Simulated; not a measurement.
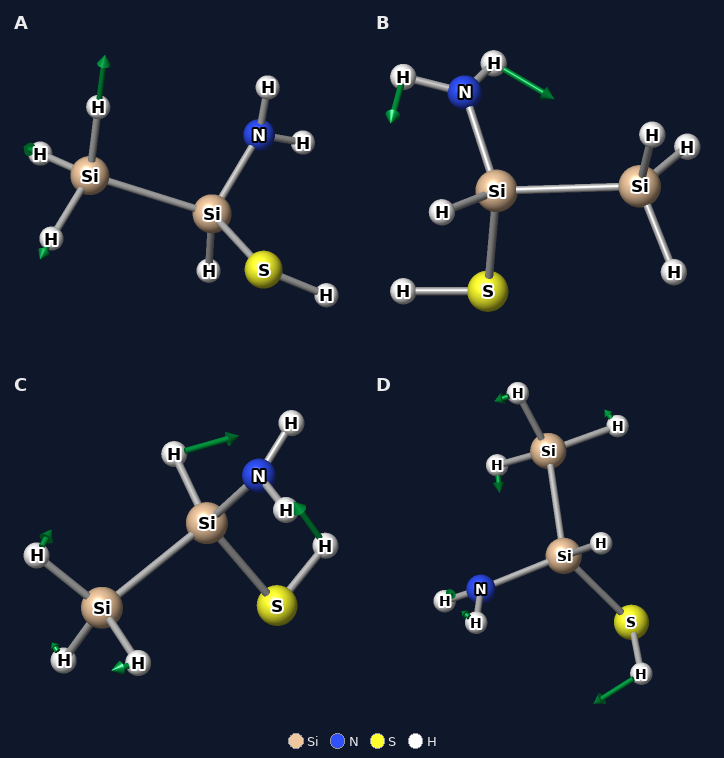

4 normal modes of one molecule or complex, as arrows. Harmonic vibrations computed with RKS PBE0-D4/def2-TZVP at a stationary point of the same level.

### Match the panels to the wavenumbers 175 cm⁻¹, 678 cm⁻¹, 1582 cm⁻¹, 2210 cm⁻¹.

A: 2210 cm⁻¹, Si–H stretching
B: 1582 cm⁻¹, angle bending
C: 678 cm⁻¹, angle bending
D: 175 cm⁻¹

Cost: a run of the PBE0-D4/def2-TZVP vibrational analysis behind this (11 atoms in its input) took 2.1 min of wall time on 4 threads of Arm Neoverse V1. The host was shared with other jobs. The program was a development build.
